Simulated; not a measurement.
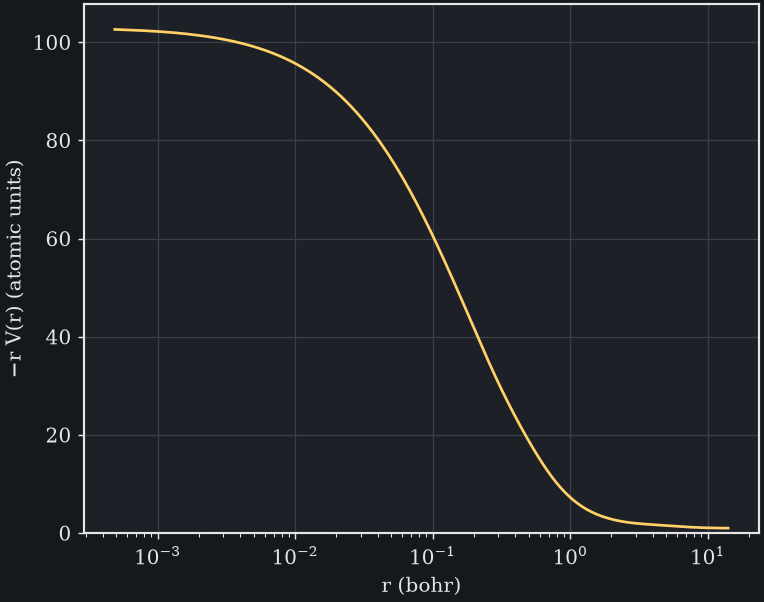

System: the lawrencium ion Lr⁺, configuration [Rn] 5f14 7s2. Computed with the in-house radial solver: scalar-relativistic Kohn-Sham, LDA (Slater exchange, VWN5 correlation), spin-unpolarised, spherical densities, finite nucleus.

```
Z 103
configuration [Rn] 5f14 7s2 6d0 7p0 6f0
relativity scalar-relativistic
functional lda,vwn5
spin unpolarised
nucleus finite rms 5.9465 fm
c 137.035999084
```

Launched within a batch that task.json describes:
```bash
python run_ks.py task.json out
```

The plot shows the screened charge −r V(r) of the Kohn-Sham potential.

Read the plot.

Close to the nucleus it reaches 103, near the nuclear charge 103; inside the finite nucleus, left of the plot, it would fall to zero. It falls through 52, midway between the nuclear and the ionic charge, at r = 0.14 bohr, and stands at 1.01 at the end of the plot (r = 14 bohr); the net charge is +1. The exact potential would level off one unit above the net charge.

Timing: the run behind this took 7.3 s of wall time on one thread (processor not recorded).
